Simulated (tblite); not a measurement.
Molecular dynamics of C$_{4}$H$_{8}$F$_{2}$

C$_{4}$H$_{8}$F$_{2}$, SMILES CC(CF)CF, computed with GFN2-xTB Langevin dynamics, gas phase (tblite 0.8.0).

It belongs to a series of runs on one base structure; here: constitutional isomer.

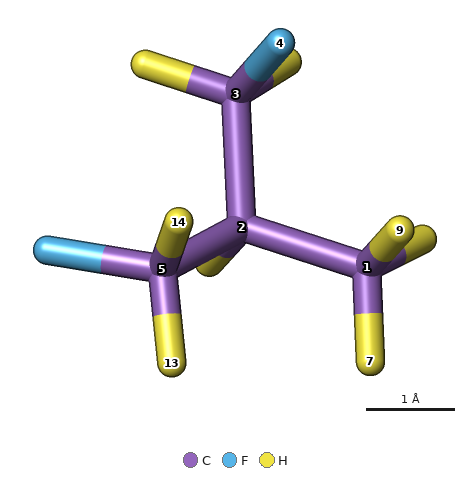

Figure 1. The structure as given in the input (stick view, seen at a tilt; atoms are numbered from 1 in the order of the input). Bond lengths as drawn: C–C 1.53 Å, C–F 1.37 Å and C–H 1.09 Å.

## The input
```
{"job": {"kind": "md", "xc": "GFN2-xTB", "basis": "xTB", "temperature": 300, "steps": 2000, "every": 50}, "charge": 0, "multiplicity": 1}
C     -0.534288    -1.356552     0.242618
C     -0.125806    -0.038225    -0.408553
C      1.388637     0.161484    -0.340337
F      1.824140     0.111891     0.962197
C     -0.837811     1.133162     0.266188
F     -0.652795     2.283199    -0.463789
H     -1.611188    -1.493746     0.187839
H     -0.052172    -2.190003    -0.262333
H     -0.234556    -1.366354     1.287850
H     -0.404241    -0.042223    -1.467461
H      1.674705     1.141747    -0.733131
H      1.918175    -0.630223    -0.878737
H     -1.917693     0.965131     0.319047
H     -0.435785     1.320236     1.266435
```

The first line tells a small driver script what to run in tblite; the rest is the geometry in Å.

Hardware: 1 CPU thread, shared host.

Launched with:
```bash
OMP_NUM_THREADS=1 python <driver script> task.json out
```

## Output
```
t/fs     T/K      E/eV
    0.0   232.4   -601.73318
   25.0   114.6   -601.48808
   50.0   229.4   -601.52068
   75.0   187.3   -601.36337
  100.0   272.8   -601.37788
  125.0   283.3   -601.33397
  150.0   276.6   -601.39188
  175.0   243.6   -601.40723
  200.0   237.9   -601.35412
  225.0   277.7   -601.21817
  250.0   327.7   -601.17281
  275.0   260.0   -600.95715
  300.0   293.0   -601.22995
  325.0   355.9   -601.25087
  350.0   258.8   -601.26271
  375.0   317.7   -601.33265
  400.0   254.2   -601.25708
  425.0   303.5   -601.33117
  450.0   324.3   -601.28011
  475.0   247.6   -601.22928
  500.0   232.4   -601.39339
  525.0   208.2   -601.40096
  550.0   251.6   -601.32216
  575.0   297.2   -601.28558
  600.0   341.6   -601.22049
  625.0   295.6   -601.19761
  650.0   217.2   -601.03421
  675.0   386.9   -601.32674
  700.0   346.5   -601.32119
  725.0   265.5   -601.19202
  750.0   224.9   -601.09680
  775.0   226.4   -601.18268
  800.0   308.6   -601.25032
  825.0   243.7   -601.08272
  850.0   283.1   -601.15487
  875.0   309.9   -601.31657
  900.0   254.1   -601.29174
  925.0   290.1   -601.40196
  950.0   251.1   -601.20532
  975.0   272.5   -601.15753
 1000.0   332.3   -601.32479
```

## Trajectory as extended XYZ (Å, eV, eV/Å), 15 of the 41 frames kept, from step=0 to step=40
```
14
Properties=species:S:1:pos:R:3:forces:R:3 step=0 time_fs=0.0 energy=-601.73318 temperature=232.4
C    -0.5343   -1.3566    0.2426   -0.0001  -0.0029   0.0027
C    -0.1258   -0.0382   -0.4086   -0.0074  -0.0050  -0.0020
C     1.3886    0.1615   -0.3403    0.0011  -0.0011   0.0021
F     1.8241    0.1119    0.9622   -0.0034   0.0013   0.0024
C    -0.8378    1.1332    0.2662    0.0005   0.0017   0.0017
F    -0.6528    2.2832   -0.4638    0.0002   0.0023  -0.0020
H    -1.6112   -1.4937    0.1878    0.0035  -0.0029  -0.0043
H    -0.0522   -2.1900   -0.2623   -0.0032   0.0041   0.0029
H    -0.2346   -1.3664    1.2878    0.0021   0.0014  -0.0019
H    -0.4042   -0.0422   -1.4675    0.0002   0.0006  -0.0021
H     1.6747    1.1417   -0.7331    0.0011   0.0077  -0.0013
H     1.9182   -0.6302   -0.8787    0.0020  -0.0060  -0.0010
H    -1.9177    0.9651    0.3190   -0.0020   0.0002   0.0013
H    -0.4358    1.3202    1.2664    0.0054  -0.0014   0.0014
14
Properties=species:S:1:pos:R:3:forces:R:3 step=3 time_fs=75.0 energy=-601.36337 temperature=187.3
C    -0.6679   -1.3859    0.1083    2.9885  -0.0603   1.0900
C    -0.2579   -0.0347   -0.4360   -0.3170   0.4044   0.4506
C     1.2561    0.0767   -0.3302    0.7453   0.3863  -0.4138
F     1.7514    0.2665    0.9579   -0.5957  -0.1083  -0.6668
C    -1.0362    1.0335    0.3537   -0.4413   0.3333  -1.5178
F    -0.9194    2.3003   -0.2638   -0.0723  -1.0230   0.5102
H    -1.6100   -1.6822   -0.0955   -3.1179  -0.5521  -0.6078
H    -0.0103   -2.1444   -0.3001    0.1613  -0.2318  -0.2913
H    -0.4840   -1.4434    1.1879   -0.1943   0.2445  -0.0937
H    -0.5592    0.0604   -1.4887    0.2846  -0.0542   0.1084
H     1.6472    0.9033   -0.9585   -0.1429  -0.1620   0.4491
H     1.6901   -0.8665   -0.6965    0.1205   0.1986   0.1254
H    -2.1162    0.7330    0.2414    0.8024   0.5782   0.6020
H    -0.6529    1.1370    1.3594   -0.2212   0.0464   0.2554
14
Properties=species:S:1:pos:R:3:forces:R:3 step=6 time_fs=150.0 energy=-601.39188 temperature=276.6
C    -0.4640   -1.6562   -0.0195   -1.0618   0.2383   0.3453
C    -0.3022   -0.1812   -0.3610   -0.0029   0.5185   1.2197
C     1.1399    0.3232   -0.3882   -0.4049  -0.3139  -1.0689
F     1.7257    0.2011    0.8028    0.6970  -0.4538   1.2476
C    -1.0521    0.7588    0.5862   -1.1615  -0.5549   0.8126
F    -0.9165    2.0164    0.0814    0.1576   0.5030   0.3125
H    -1.5032   -1.9757   -0.1377   -0.1515   0.3521  -0.1179
H     0.0753   -2.3258   -0.6563    0.7517  -0.0482  -0.1356
H    -0.2728   -1.8046    1.0296    0.5960  -0.2186   0.2534
H    -0.7262    0.0267   -1.3060   -0.3533   0.0821  -1.3641
H     1.2634    1.3777   -0.6506   -0.3847   0.0027  -0.2505
H     1.6276   -0.3095   -1.1195    0.7815  -0.1324  -0.1700
H    -2.1474    0.5831    0.5722    0.2527  -0.2149  -0.0604
H    -0.7611    0.7125    1.6728    0.2840   0.2400  -1.0234
14
Properties=species:S:1:pos:R:3:forces:R:3 step=9 time_fs=225.0 energy=-601.21817 temperature=277.7
C    -0.2117   -1.8934   -0.0277   -0.2388   0.6495  -0.7563
C    -0.2932   -0.4133   -0.4493   -1.3603   0.5362  -0.3246
C     1.0548    0.1407   -0.6351    2.0842  -0.2247   0.8079
F     1.8129    0.0155    0.5620   -0.3995   0.1459  -0.8354
C    -0.9290    0.4081    0.6977   -1.0787  -1.7268  -0.5015
F    -1.0520    1.6838    0.3644   -0.2116   1.7269  -0.6669
H    -1.2236   -2.2503    0.0363   -0.1442  -0.4430   0.3775
H     0.3791   -2.5545   -0.6474   -0.1844   0.2092  -0.8779
H     0.3519   -1.9361    0.8780   -0.2449   0.1059   1.0214
H    -0.8043   -0.1054   -1.4408    0.1868  -1.1205   1.3757
H     1.0660    1.1941   -0.8806    0.1149   0.2286  -0.1498
H     1.5598   -0.4960   -1.3515    0.5574   0.2224  -0.3903
H    -1.9298    0.0518    0.9798   -0.0741  -0.1307  -0.2161
H    -0.3278    0.3722    1.5627    0.9931  -0.1790   1.1363
14
Properties=species:S:1:pos:R:3:forces:R:3 step=11 time_fs=275.0 energy=-600.95715 temperature=260.0
C    -0.3196   -2.0586   -0.0850    0.2070  -1.4884  -1.4753
C    -0.3338   -0.5659   -0.4435    2.1731  -0.8332  -0.2040
C     1.2540   -0.0187   -0.7109   -2.7112  -1.6697   1.1708
F     1.8937   -0.0991    0.4948    0.0929   0.1847   0.0685
C    -1.0322    0.1268    0.6990    1.2676   1.0511   0.2466
F    -1.1326    1.4747    0.2853   -0.3416  -0.8128   1.0249
H    -1.3973   -2.4232    0.0182    1.6084   0.3269   0.0737
H     0.1532   -2.6013   -0.9675   -0.8246   0.4172   0.8127
H     0.3370   -2.4008    0.7522   -0.9176   0.8696  -0.3202
H    -0.8809   -0.4109   -1.3838    0.2190  -0.0043   0.2240
H     1.1442    1.0219   -0.9768    0.4075   0.1257  -0.3617
H     1.8126   -0.7285   -1.3609   -0.6433   0.7850  -0.0016
H    -2.0150   -0.2941    0.9477    0.0637   0.4026  -0.4080
H    -0.3873    0.0245    1.6284   -0.6009   0.6456  -0.8504
14
Properties=species:S:1:pos:R:3:forces:R:3 step=14 time_fs=350.0 energy=-601.26271 temperature=258.8
C    -0.1680   -2.1963   -0.2062    0.0691  -0.1765   1.0708
C    -0.2586   -0.6550   -0.4748    0.2999  -1.3647  -1.4039
C     1.1814   -0.1243   -0.7139   -0.5249  -1.4878   1.4784
F     1.8538   -0.3644    0.5172   -0.1820   0.7865  -1.0101
C    -0.8520    0.0503    0.6756   -1.3446  -0.8644   1.9206
F    -1.3044    1.2807    0.3965   -0.3071   1.1687  -0.5861
H    -1.0360   -2.7349    0.2134   -0.3372   1.0011  -0.3386
H     0.0232   -2.7403   -1.1338    0.6154   0.2467   0.3070
H     0.5599   -2.3735    0.6346   -0.0850   0.1673  -1.3273
H    -0.8859   -0.4906   -1.3826    0.4406   0.0024   0.4529
H     1.2049    0.9196   -0.9859    0.2194   0.2119   0.1751
H     1.6837   -0.7965   -1.3867    0.3341   0.0779  -0.6623
H    -1.7515   -0.5131    1.0658    0.6463   0.3320  -0.2473
H    -0.1433    0.1697    1.4955    0.1560  -0.1010   0.1708
14
Properties=species:S:1:pos:R:3:forces:R:3 step=17 time_fs=425.0 energy=-601.33117 temperature=303.5
C    -0.0976   -2.2262   -0.1629    1.6342  -0.3175  -0.4011
C    -0.1558   -0.6761   -0.2742    0.4815  -1.4015  -0.3705
C     1.1938   -0.0375   -0.5771    1.3686   0.6192  -0.6837
F     2.2517   -0.3684    0.3096   -1.2923   0.1001  -0.7264
C    -0.8335   -0.0610    0.8879   -1.8338  -0.0459   0.5716
F    -1.2961    1.1493    0.4652   -0.1741   1.0310   0.0373
H    -1.0623   -2.7084   -0.0675   -0.0973   0.3260   0.3538
H     0.3343   -2.6373   -1.0921   -0.1974   0.3175   0.0914
H     0.6257   -2.6041    0.6053   -0.9063   0.6435  -0.2422
H    -0.7926   -0.4604   -1.1403    0.0869   0.0729  -0.0798
H     1.2372    1.1036   -0.6541   -0.5234  -1.3185   0.4516
H     1.4877   -0.3999   -1.5887    0.2449   0.0224   0.5571
H    -1.7776   -0.6011    1.1577    0.6701  -0.0176   0.0044
H    -0.2471    0.1167    1.7683    0.5386  -0.0316   0.4365
14
Properties=species:S:1:pos:R:3:forces:R:3 step=20 time_fs=500.0 energy=-601.39339 temperature=232.4
C     0.2980   -2.1746   -0.0229   -0.4409  -0.9030   0.4552
C    -0.0879   -0.7309   -0.2117    1.2438   0.7878   0.4878
C     1.2333    0.0054   -0.6100   -0.3028  -0.5151   0.1292
F     2.1827   -0.2959    0.3345    0.3062  -0.3258   0.0363
C    -0.7439   -0.0900    1.0309   -0.5765   0.5914   0.1287
F    -1.1217    1.2260    0.7311    0.3013  -0.4255  -0.1171
H    -0.6352   -2.7401   -0.0400    0.3096  -0.4062  -0.2228
H     1.0260   -2.5129   -0.7661   -0.5405   0.0571  -0.1010
H     0.7661   -2.3849    0.9321    0.0545   0.2860   0.2679
H    -0.7999   -0.6691   -1.0004   -0.4520   0.2668  -0.8735
H     1.1575    1.0737   -0.5122   -0.3120   0.6433  -0.5084
H     1.6394   -0.3391   -1.6043   -0.5057   0.3925   0.8673
H    -1.7516   -0.5388    1.3168    1.4198  -0.0235  -0.1730
H    -0.0311    0.0297    1.8777   -0.5049  -0.4258  -0.3767
14
Properties=species:S:1:pos:R:3:forces:R:3 step=23 time_fs=575.0 energy=-601.28558 temperature=297.2
C     0.1211   -2.2580    0.0623    0.0109   0.7988  -0.1420
C     0.0113   -0.7155   -0.2545   -1.3415  -1.4247   0.5540
C     1.3568   -0.0695   -0.4574    0.4484   0.3559   0.1689
F     2.2247   -0.1555    0.6293   -0.7344   0.2194  -0.0661
C    -0.7582   -0.0541    0.9391    0.5647   0.9937  -2.1574
F    -1.4180    1.1084    0.5722    0.1624  -0.0373  -0.3270
H    -0.7844   -2.7856    0.3978    0.1095   0.7270  -0.2276
H     0.4109   -2.6801   -0.8821    0.3592  -0.5885  -0.1505
H     0.8772   -2.4331    0.8285    0.0240   0.1036  -0.2219
H    -0.5129   -0.6081   -1.2659    0.2333   0.0679   1.4742
H     1.0973    0.9846   -0.6558    0.7723  -0.0659   0.0774
H     1.9590   -0.5279   -1.2432   -0.3194   0.0901  -0.3959
H    -1.5038   -0.6647    1.3226   -1.4052  -1.4377   0.5647
H    -0.1141    0.2471    1.7193    1.1159   0.1978   0.8489
14
Properties=species:S:1:pos:R:3:forces:R:3 step=26 time_fs=650.0 energy=-601.03421 temperature=217.2
C     0.2190   -2.0948   -0.0291    0.1882   2.1057   3.1502
C     0.0292   -0.5611   -0.1532    0.0256   0.5074  -0.8007
C     1.3986    0.1189   -0.3423   -0.9563   2.0593  -1.5671
F     2.1161   -0.1115    0.7563    0.9970  -0.2468   0.8690
C    -0.6732    0.2518    0.9577    0.0313  -1.7039   1.9600
F    -1.5559    1.1875    0.5029    0.5853   0.2882  -0.3809
H    -0.6910   -2.6090   -0.1220   -1.2780  -0.5236   0.3161
H     0.8411   -2.4845   -0.7642    1.3521  -0.2676  -1.0557
H     0.6626   -2.1853    1.0151   -0.4408  -0.6323  -1.3225
H    -0.6696   -0.3725   -0.9532    0.2172   0.0685  -1.0521
H     1.2118    1.2573   -0.3908    0.2507  -1.1798   0.1300
H     2.0242   -0.0793   -1.2495   -0.5903  -0.5363   0.6388
H    -1.3364   -0.4287    1.5412    0.3744   0.0604  -0.0686
H     0.0629    0.6878    1.6943   -0.7563   0.0007  -0.8164
14
Properties=species:S:1:pos:R:3:forces:R:3 step=29 time_fs=725.0 energy=-601.19202 temperature=265.5
C     0.2603   -2.1061    0.0079    0.8937   1.9887   1.0140
C     0.0346   -0.5493   -0.2101   -1.6082  -0.8996   2.0046
C     1.3005    0.2871   -0.2349    0.3048   0.4157   1.1207
F     2.2726   -0.0916    0.7330   -0.9913  -0.0262  -0.9826
C    -0.9900    0.0224    0.8993    1.7959   0.1075  -1.5623
F    -1.3355    1.3068    0.5277   -0.2714  -0.3838  -0.0647
H    -0.6208   -2.6468   -0.1297   -1.3386  -0.6264  -0.3682
H     0.9883   -2.3549   -0.7025    0.8436  -0.6440  -1.2364
H     0.7022   -2.4501    0.9671   -0.3991   0.9461  -0.2503
H    -0.5687   -0.3894   -1.1211    0.6983  -0.1840  -0.0043
H     1.0155    1.3106    0.0914    0.3269  -0.2687  -0.5113
H     1.7884    0.2740   -1.2116    0.0920  -0.0036   0.1668
H    -1.8351   -0.6116    0.9634   -1.1237  -0.3991  -0.2421
H    -0.5754    0.1199    1.8714    0.7770  -0.0227   0.9159
14
Properties=species:S:1:pos:R:3:forces:R:3 step=31 time_fs=775.0 energy=-601.18268 temperature=226.4
C     0.2905   -1.9636    0.2078    1.8859  -1.1998  -1.1455
C     0.0779   -0.5230   -0.1538   -1.7365   0.7369   2.3157
C     1.3776    0.3081   -0.1021   -0.6995  -0.6801   0.2285
F     2.2512   -0.1804    0.8331    0.0559   0.0507   0.0549
C    -1.0094   -0.0447    0.8903    0.7366  -1.6866   0.9728
F    -1.3777    1.1994    0.5905   -0.8549   0.9843  -0.2953
H    -0.5861   -2.6364    0.2165    0.5160   0.6772  -0.2476
H     1.1173   -2.3741   -0.4645   -1.2407   0.1191   0.5633
H     0.7567   -1.9469    1.1751   -0.0563  -0.3350   0.6515
H    -0.3807   -0.3574   -1.1005   -0.2412  -0.0287  -0.9283
H     1.2618    1.3760    0.1170   -0.2311  -0.2273  -0.1996
H     1.7681    0.0947   -1.0772    0.9830   0.3980  -0.5678
H    -1.8883   -0.7864    0.9458    0.8390   1.2516  -0.5222
H    -0.6205   -0.0073    1.9504    0.0437  -0.0603  -0.8802
14
Properties=species:S:1:pos:R:3:forces:R:3 step=34 time_fs=850.0 energy=-601.15487 temperature=283.1
C     0.2127   -2.1290    0.3599    2.5685   1.0526   0.2829
C     0.2075   -0.6009    0.0264   -2.1441  -0.7144   0.1074
C     1.5289    0.1537    0.0106   -1.8016   0.6630  -1.6592
F     2.2388   -0.1259    1.0746    1.7403  -0.9546   1.5129
C    -0.7861    0.0132    1.0500    1.3673   0.9525  -0.2925
F    -1.4581    0.9807    0.3375   -0.3194   0.3126   0.5885
H    -0.7188   -2.5593    0.1690   -1.2455  -0.5117  -0.2400
H     1.0036   -2.7138   -0.1406   -0.3780   0.4834  -0.2388
H     0.4832   -2.2134    1.4228   -0.3302  -0.0112  -0.1921
H    -0.3775   -0.3521   -0.9057    1.0609  -0.7472   0.2220
H     1.3138    1.2325    0.1266   -0.0305  -0.0740  -0.6032
H     2.0115   -0.0655   -0.9641    0.4206   0.1037   0.7139
H    -1.4911   -0.6679    1.4548   -0.8062  -0.7243   0.0613
H    -0.2649    0.4811    1.9018   -0.1022   0.1696  -0.2630
14
Properties=species:S:1:pos:R:3:forces:R:3 step=37 time_fs=925.0 energy=-601.40196 temperature=290.1
C     0.2116   -2.0832    0.4069    0.9139   0.2830  -0.0885
C     0.2195   -0.6391   -0.1023   -1.4603  -0.2770   2.0342
C     1.6119   -0.0643   -0.0977   -0.1635   1.0516   0.3691
F     2.0504    0.1219    1.2108   -0.1245   0.0637  -0.4342
C    -0.7774    0.1398    0.8400    0.0706  -0.1693  -2.1227
F    -1.2591    1.2391    0.1305    0.4147  -0.0752   0.5485
H    -0.7607   -2.4764    0.5529   -0.9017  -0.2746  -0.1922
H     0.7989   -2.7412   -0.2030    0.0398  -0.2820  -0.7704
H     0.7089   -2.1384    1.3496    0.2752   0.2560   0.9357
H    -0.2342   -0.5685   -1.0519   -0.1859  -0.0535  -1.3837
H     1.6354    0.9468   -0.6045    0.2227  -1.0267   0.4554
H     2.2701   -0.8139   -0.5060    0.5379   0.0858  -0.4974
H    -1.6796   -0.4307    1.0478    0.0861  -0.2852   0.1520
H    -0.2570    0.4246    1.7132    0.2751   0.7032   0.9942
14
Properties=species:S:1:pos:R:3:forces:R:3 step=40 time_fs=1000.0 energy=-601.32479 temperature=332.3
C     0.2914   -2.0974    0.7714   -0.1346   0.6896   0.1132
C     0.1395   -0.7714    0.0263   -0.4210  -0.3153   0.7677
C     1.4687   -0.0715    0.0290    1.4878   0.5784   0.0387
F     1.8467    0.1121    1.3607   -0.0189   0.0491  -0.4601
C    -0.9477    0.1114    0.6669    0.2407   0.2102  -0.6272
F    -0.9557    1.3223   -0.0209   -0.0594  -0.2193   0.3810
H    -0.5345   -2.7058    0.4983   -0.8317  -0.6277   0.2861
H     1.1663   -2.6054    0.4167    0.5537  -0.1547   0.0832
H     0.3447   -1.9038    1.8489    0.0171  -0.3370  -0.3414
H    -0.2601   -0.9458   -0.9288    0.2001  -0.3620  -1.7833
H     1.4380    0.9366   -0.4245   -0.0862  -0.2844   0.1685
H     2.3475   -0.6301   -0.4322   -1.1929   0.3040   0.3464
H    -1.9964   -0.2728    0.5195    1.0865   0.0759   0.6324
H    -0.5640    0.2800    1.6698   -0.8411   0.3932   0.3948
```

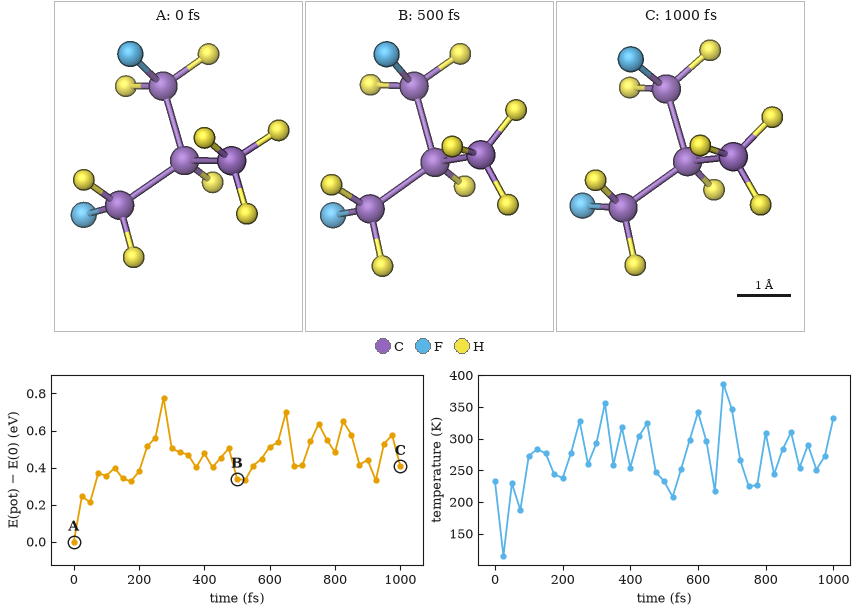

Figure 2. Frames of the molecular dynamics (ball-and-stick, seen at a tilt) above the curves, on which the letters mark them. The trajectory kept here has 41 frames over 1000 fs. The temperature starts at 232 K, ranges from 115 to 387 K and averages 278 K over the second half. The potential energy ends 0.408 eV above its first value. After an unweighted best fit of the last frame on the first, the root-mean-square displacement is 0.17 Å.

## Summary

- outcome: finished
- mean temperature over the second half: 278 K
- trajectory: 41 frames kept, 1000 fs
- wall time: 12 s
- peak memory: 0.18 GiB
